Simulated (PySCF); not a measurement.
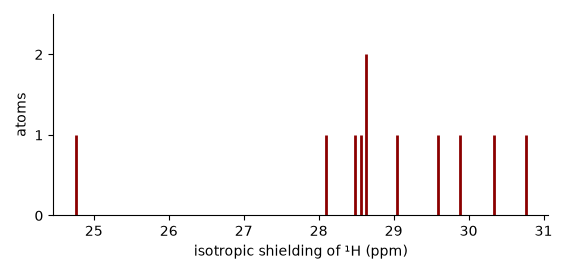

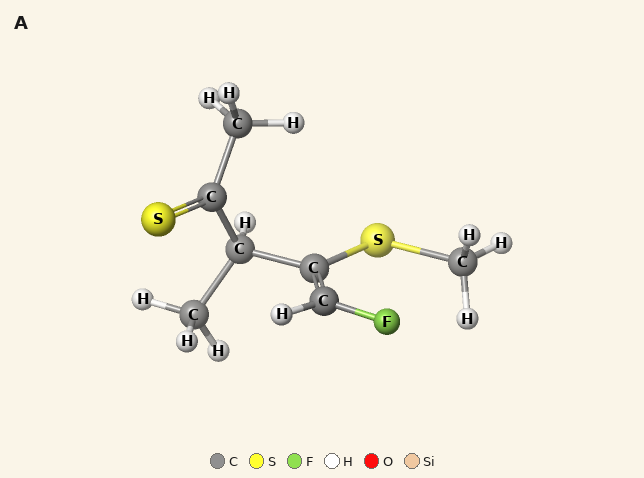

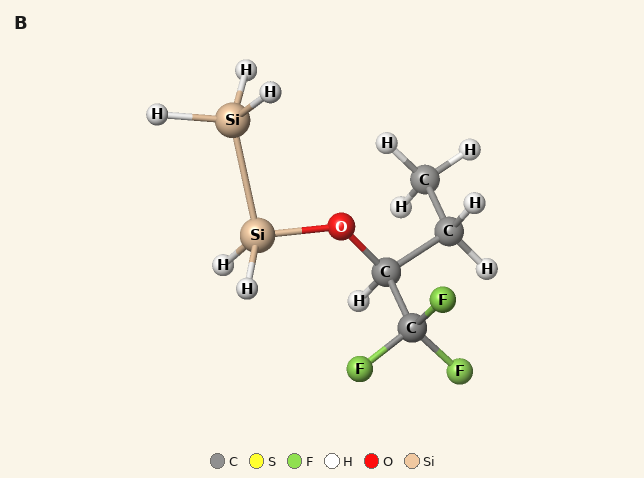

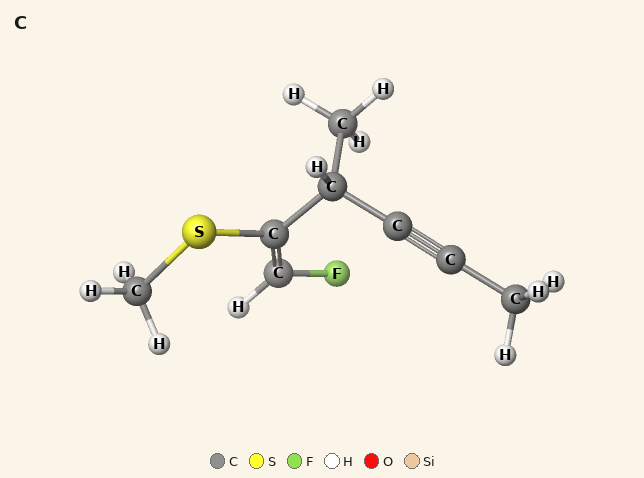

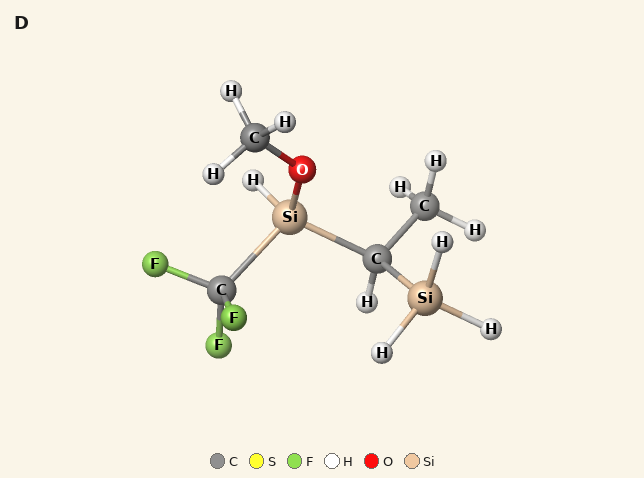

The sticks are computed shieldings of one of the molecules, for one fixed geometry (GFN2-xTB) with near-equal lines merged to their mean. Low shielding means a high chemical shift. Method: GIAO PBE0/pcSseg-1 NMR shielding, non-relativistic, gas phase (PySCF 2.14.0).

**Match the spectrum to a structure.**

A, `CS/C(=C\F)[C@@H](C)C(C)=S`. Its 11 H atoms give lines at 24.76, 28.10, 28.49, 28.56, 28.64 (2 atoms), 29.04, 29.60, 29.89, 30.34, 30.76 ppm.

The geometry is semi-empirical. Around Si such bond lengths and angles can be off by a tenth of an ångström or more and by several degrees, and values that hang on the shape move with them.

Time and hardware: 4 timed runs behind this (PBE0/pcSseg-1 NMR shielding; inputs of 21 atoms) needed 49 s to 2.5 min of wall time each, on one thread of AMD EPYC 7571 or Arm Neoverse V1. The hosts were shared, so the times are rough.
